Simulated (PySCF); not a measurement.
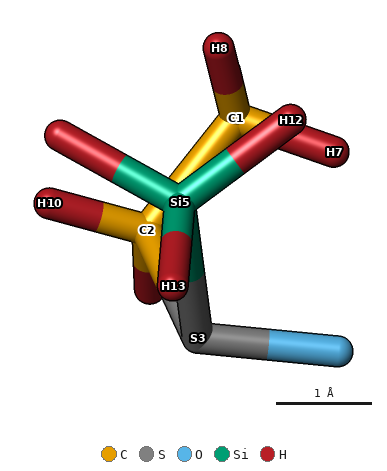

Fig. 1: The input geometry (stick view, seen at an oblique angle; atoms are numbered from 1 in the order of the input).

**Run report: C$_{2}$H$_{8}$OSSi, geometry relaxation**

The run: geometry relaxation of C$_{2}$H$_{8}$OSSi. Method and program: PBE0-D3(BJ)/def2-SVP geometry optimisation from the GFN2-xTB point and Hessian, gas phase (PySCF 2.14.0).

**The input**
```
{"job": {"xc": "PBE0", "basis": "def2-SVP", "kind": "refine"}, "charge": 0, "multiplicity": 1}
C     -1.484401     0.429094    -0.114489
C     -0.802921    -0.397642     0.951192
S      0.631867    -1.355080     0.250963
O      0.164184    -1.923245    -1.038552
Si     1.897965     0.364368    -0.431645
H     -2.478572     0.734164     0.206324
H     -1.583446    -0.177287    -1.015201
H     -0.903375     1.319671    -0.352482
H     -1.478305    -1.156418     1.346389
H     -0.402883     0.192474     1.773033
H      1.831088     1.331259     0.660407
H      1.379728     0.861122    -1.695828
H      3.224683    -0.221993    -0.557840
```

The first line tells a small driver script what to run in PySCF; the rest is the geometry in Å.

Hardware: 1 CPU thread, shared host.

Command:
```bash
OMP_NUM_THREADS=1 python <driver script> task.json out
```

**The program's output**
```
step      E/eV     max force
  0    -22942.13015   2.0163
  1    -22942.23523   0.8168
  2    -22942.25975   0.2350
  3    -22942.26388   0.1362
  4    -22942.26462   0.0773
  5    -22942.26572   0.1268
  6    -22942.26685   0.0557
  7    -22942.26745   0.0398
  8    -22942.26785   0.0233
  9    -22942.26794   0.0137
```

**Trajectory as extended XYZ (Å, eV, eV/Å), 10 frames, from step=0 to step=9**
```
13
Properties=species:S:1:pos:R:3:forces:R:3 step=0 energy=-22942.13015
C    -1.4844    0.4291   -0.1145    0.2240  -0.3190   0.2790
C    -0.8029   -0.3976    0.9512    0.3460   0.1580  -0.5720
S     0.6319   -1.3551    0.2510    0.1870   0.8350   1.3510
O     0.1642   -1.9232   -1.0386   -0.5970  -1.0210  -1.6330
Si    1.8980    0.3644   -0.4316   -0.4480  -0.5300   0.6240
H    -2.4786    0.7342    0.2063   -0.3560   0.1760   0.1120
H    -1.5834   -0.1773   -1.0152   -0.0330  -0.1950  -0.3550
H    -0.9034    1.3197   -0.3525    0.1370   0.3530  -0.1320
H    -1.4783   -1.1564    1.3464   -0.1060  -0.3610   0.1760
H    -0.4029    0.1925    1.7730    0.0980   0.2080   0.4540
H     1.8311    1.3313    0.6604    0.1720   0.6340   0.3780
H     1.3797    0.8611   -1.6958   -0.2330   0.2310  -0.5430
H     3.2247   -0.2220   -0.5578    0.6110  -0.1700  -0.1390
13
Properties=species:S:1:pos:R:3:forces:R:3 step=1 energy=-22942.23523
C    -1.4948    0.4227   -0.1257    0.0930  -0.1290   0.1030
C    -0.8038   -0.3934    0.9403    0.1350   0.0310  -0.2420
S     0.6208   -1.3596    0.2582    0.0440   0.3600   0.5970
O     0.1596   -1.9618   -1.0403   -0.2300  -0.4050  -0.6710
Si    1.9001    0.3580   -0.3960   -0.1750  -0.2020   0.2580
H    -2.4879    0.7420    0.2055   -0.1620   0.0810   0.0580
H    -1.6092   -0.1932   -1.0251   -0.0140  -0.0940  -0.1680
H    -0.9158    1.3160   -0.3858    0.0550   0.1590  -0.0710
H    -1.4731   -1.1628    1.3449   -0.0230  -0.1490   0.0710
H    -0.4114    0.2007    1.7730    0.0490   0.0860   0.2140
H     1.9210    1.3672    0.6855    0.0880   0.2500   0.1770
H     1.3541    0.8931   -1.6529   -0.1250   0.1110  -0.2560
H     3.2362   -0.2284   -0.5994    0.2630  -0.0980  -0.0710
13
Properties=species:S:1:pos:R:3:forces:R:3 step=2 energy=-22942.25975
C    -1.5013    0.4218   -0.1368    0.0180  -0.0410   0.0330
C    -0.8174   -0.3930    0.9351    0.0700   0.0330  -0.0610
S     0.6258   -1.3449    0.2922    0.0120   0.0910   0.1680
O     0.1978   -1.9850   -1.0130   -0.0740  -0.1100  -0.1940
Si    1.9055    0.3626   -0.3811    0.0130  -0.0370   0.1130
H    -2.4942    0.7537    0.1958   -0.0540   0.0190   0.0110
H    -1.6207   -0.1980   -1.0369    0.0000  -0.0310  -0.0580
H    -0.9184    1.3144   -0.4045    0.0100   0.0490  -0.0250
H    -1.4825   -1.1798    1.3222    0.0050  -0.0430   0.0250
H    -0.4522    0.1978    1.7896    0.0040   0.0140   0.0520
H     2.0172    1.3812    0.7088    0.0380   0.0160  -0.0280
H     1.3062    0.9223   -1.6182   -0.0230   0.0390  -0.0370
H     3.2299   -0.2526   -0.6707   -0.0190   0.0020   0.0020
13
Properties=species:S:1:pos:R:3:forces:R:3 step=3 energy=-22942.26388
C    -1.5251    0.4014   -0.1513    0.0410   0.0130  -0.0130
C    -0.8128   -0.3730    0.9340   -0.0570  -0.0360  -0.0250
S     0.6175   -1.3360    0.2868    0.0430   0.0470   0.0600
O     0.1826   -1.9604   -1.0272   -0.0250  -0.0280  -0.0640
Si    1.9242    0.3595   -0.3604    0.0780   0.0670  -0.0080
H    -2.5285    0.7091    0.1763   -0.0180   0.0000   0.0140
H    -1.6262   -0.2401   -1.0413    0.0060   0.0030   0.0120
H    -0.9713    1.3088   -0.4400   -0.0150  -0.0330   0.0030
H    -1.4607   -1.1586    1.3566   -0.0020   0.0270  -0.0040
H    -0.4399    0.2420    1.7686    0.0080   0.0130   0.0190
H     2.1040    1.3548    0.7508    0.0080  -0.0980  -0.0880
H     1.3094    0.9899   -1.5662    0.0480  -0.0480   0.0760
H     3.2224   -0.2970   -0.7044   -0.1140   0.0720   0.0190
13
Properties=species:S:1:pos:R:3:forces:R:3 step=4 energy=-22942.26462
C    -1.5338    0.3979   -0.1494   -0.0030   0.0220  -0.0270
C    -0.8123   -0.3722    0.9324   -0.0420  -0.0160   0.0240
S     0.6146   -1.3329    0.2763    0.0140  -0.0320  -0.0430
O     0.1749   -1.9493   -1.0436    0.0230   0.0430   0.0600
Si    1.9317    0.3601   -0.3575   -0.0030   0.0340  -0.0040
H    -2.5329    0.7117    0.1903    0.0260  -0.0100  -0.0100
H    -1.6479   -0.2496   -1.0344    0.0080   0.0200   0.0370
H    -0.9801    1.3012   -0.4528   -0.0190  -0.0430   0.0160
H    -1.4560   -1.1577    1.3624    0.0020   0.0320  -0.0160
H    -0.4346    0.2448    1.7653   -0.0050  -0.0070  -0.0260
H     2.1091    1.3545    0.7472   -0.0060  -0.0320  -0.0090
H     1.3341    0.9824   -1.5705    0.0020  -0.0020   0.0160
H     3.2288   -0.2905   -0.6834    0.0030  -0.0100  -0.0180
13
Properties=species:S:1:pos:R:3:forces:R:3 step=5 energy=-22942.26572
C    -1.5402    0.3895   -0.1611   -0.0250  -0.0140   0.0100
C    -0.8193   -0.3623    0.9336    0.0470   0.0580   0.0190
S     0.6189   -1.3232    0.2920   -0.0370  -0.0700  -0.0990
O     0.1866   -1.9500   -1.0271    0.0340   0.0560   0.0980
Si    1.9396    0.3622   -0.3521    0.0490  -0.0090  -0.0150
H    -2.5454    0.6941    0.1683    0.0230  -0.0060  -0.0110
H    -1.6397   -0.2689   -1.0390    0.0020   0.0100   0.0090
H    -0.9948    1.2944   -0.4679    0.0040   0.0020  -0.0060
H    -1.4621   -1.1416    1.3726    0.0090  -0.0160  -0.0030
H    -0.4454    0.2698    1.7580   -0.0210  -0.0260  -0.0380
H     2.1641    1.3096    0.7865   -0.0040  -0.0130  -0.0600
H     1.3139    1.0227   -1.5323    0.0120   0.0100   0.0580
H     3.2194   -0.2957   -0.7490   -0.0920   0.0180   0.0380
13
Properties=species:S:1:pos:R:3:forces:R:3 step=6 energy=-22942.26685
C    -1.5415    0.3846   -0.1632   -0.0030  -0.0100   0.0080
C    -0.8159   -0.3600    0.9333    0.0170   0.0190   0.0030
S     0.6174   -1.3250    0.2866   -0.0250  -0.0120  -0.0260
O     0.1809   -1.9425   -1.0332    0.0160   0.0110   0.0250
Si    1.9399    0.3617   -0.3487    0.0140   0.0140  -0.0290
H    -2.5444    0.6920    0.1682    0.0030   0.0010  -0.0030
H    -1.6449   -0.2796   -1.0358    0.0010   0.0070   0.0030
H    -0.9963    1.2867   -0.4788    0.0000   0.0000  -0.0050
H    -1.4569   -1.1370    1.3798    0.0080  -0.0040  -0.0020
H    -0.4380    0.2767    1.7510   -0.0110  -0.0120  -0.0130
H     2.1662    1.3081    0.7882    0.0100  -0.0140  -0.0210
H     1.3165    1.0399   -1.5208    0.0190  -0.0210   0.0480
H     3.2126   -0.3051   -0.7444   -0.0490   0.0200   0.0130
13
Properties=species:S:1:pos:R:3:forces:R:3 step=7 energy=-22942.26745
C    -1.5471    0.3789   -0.1677    0.0090   0.0010   0.0000
C    -0.8163   -0.3558    0.9316   -0.0050  -0.0120  -0.0020
S     0.6176   -1.3216    0.2879   -0.0090   0.0070   0.0080
O     0.1862   -1.9357   -1.0345    0.0020  -0.0010  -0.0020
Si    1.9431    0.3630   -0.3427    0.0250   0.0200   0.0080
H    -2.5486    0.6882    0.1655   -0.0050   0.0030   0.0010
H    -1.6533   -0.2920   -1.0345   -0.0010   0.0010  -0.0020
H    -1.0038    1.2785   -0.4939   -0.0030  -0.0020   0.0000
H    -1.4535   -1.1324    1.3845    0.0030   0.0060  -0.0010
H    -0.4393    0.2871    1.7440    0.0000  -0.0010   0.0030
H     2.1959    1.2992    0.7982   -0.0040  -0.0280  -0.0280
H     1.3122    1.0573   -1.4989    0.0100  -0.0080   0.0180
H     3.2024   -0.3143   -0.7572   -0.0230   0.0140  -0.0010
13
Properties=species:S:1:pos:R:3:forces:R:3 step=8 energy=-22942.26785
C    -1.5537    0.3713   -0.1747    0.0060   0.0030  -0.0050
C    -0.8180   -0.3496    0.9302   -0.0060  -0.0090  -0.0010
S     0.6183   -1.3164    0.2930    0.0050   0.0040   0.0060
O     0.1933   -1.9310   -1.0313   -0.0060  -0.0030  -0.0060
Si    1.9499    0.3636   -0.3353    0.0000   0.0120  -0.0200
H    -2.5544    0.6828    0.1590   -0.0040   0.0010   0.0000
H    -1.6619   -0.3092   -1.0337   -0.0010   0.0000   0.0000
H    -1.0134    1.2678   -0.5139   -0.0010  -0.0020   0.0040
H    -1.4514   -1.1240    1.3918   -0.0010   0.0040   0.0000
H    -0.4427    0.3025    1.7360    0.0030   0.0000   0.0030
H     2.2312    1.2786    0.8135    0.0080  -0.0100   0.0010
H     1.3070    1.0871   -1.4670    0.0110  -0.0150   0.0140
H     3.1913   -0.3229   -0.7853   -0.0150   0.0140   0.0040
13
Properties=species:S:1:pos:R:3:forces:R:3 step=9 energy=-22942.26794
C    -1.5557    0.3677   -0.1781   -0.0040  -0.0020   0.0050
C    -0.8187   -0.3466    0.9303   -0.0020   0.0020   0.0000
S     0.6183   -1.3142    0.2952    0.0030   0.0020   0.0060
O     0.1931   -1.9288   -1.0290   -0.0040  -0.0060  -0.0090
Si    1.9512    0.3646   -0.3332    0.0030   0.0060   0.0120
H    -2.5580    0.6771    0.1527   -0.0020   0.0000   0.0030
H    -1.6604   -0.3165   -1.0345    0.0000  -0.0020  -0.0040
H    -1.0184    1.2645   -0.5198    0.0060   0.0080  -0.0020
H    -1.4511   -1.1191    1.3963   -0.0010  -0.0020   0.0000
H    -0.4436    0.3099    1.7327    0.0010   0.0000   0.0010
H     2.2501    1.2664    0.8218   -0.0030  -0.0050  -0.0060
H     1.3041    1.0983   -1.4540   -0.0010   0.0030  -0.0010
H     3.1848   -0.3229   -0.7982    0.0050  -0.0040  -0.0050
```

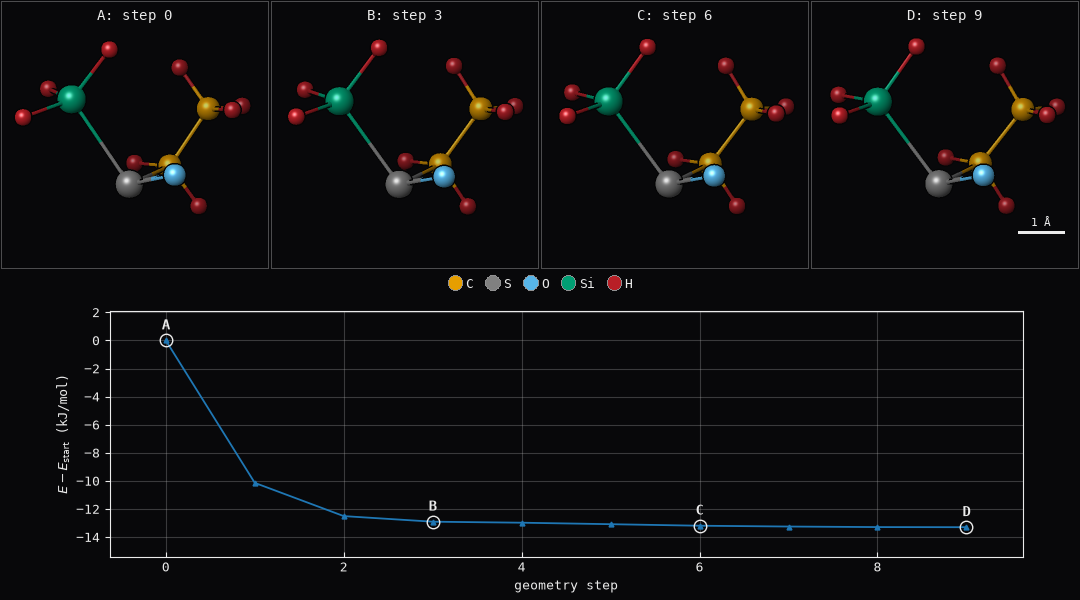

Fig. 2: Frames of the relaxation (ball-and-stick view, seen at a tilt) above the curves, on which the letters mark them (steps are counted from 0).

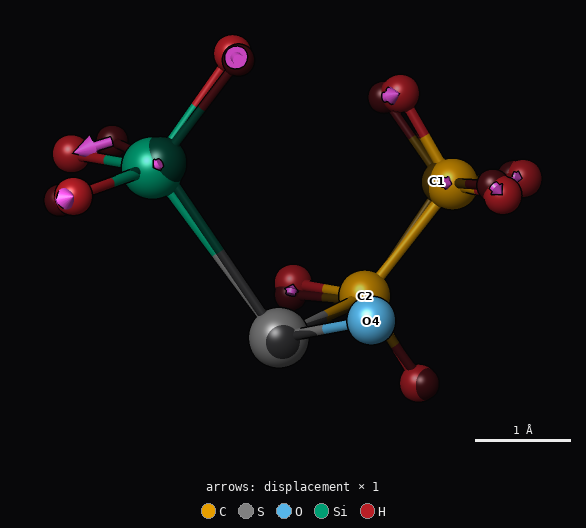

Fig. 3: Start (faint) and end (solid) with the displacements as pink arrows, at true length (ball-and-stick view, seen at a tilt). The two geometries are laid on each other by the best rigid fit. The atom that moves furthest after the best rigid fit is H11 (0.46 Å). By element the largest moves are H 0.46 Å, C 0.11 Å, Si 0.11 Å, S 0.06 Å, O 0.03 Å. Among the contacts that change: S3–O4 1.485 → 1.521 Å, Si5–H11 1.460 → 1.496 Å, Si5–H12 1.454 → 1.488 Å, Si5–H13 1.456 → 1.487 Å. Among the angles that change: S3–Si5–H11 104.7° → 110.8°, H11–Si5–H12 114.1° → 111.8°, H12–Si5–H13 112.8° → 110.7°. Over 9 geometry steps the energy falls by 13.3 kJ/mol. Largest force component: 1.6 eV/Å at the start, 0.012 eV/Å at the end. (Atoms are counted from 1 in the order of the input.)

**Key numbers**

| quantity | value |
| --- | --- |
| outcome | converged |
| total energy | −843.112803 hartree |
| wall time | 54 s |
| peak memory | 0.55 GiB |

Hardware used: one thread of Intel Xeon 6975P-C. The machine was shared with other jobs.
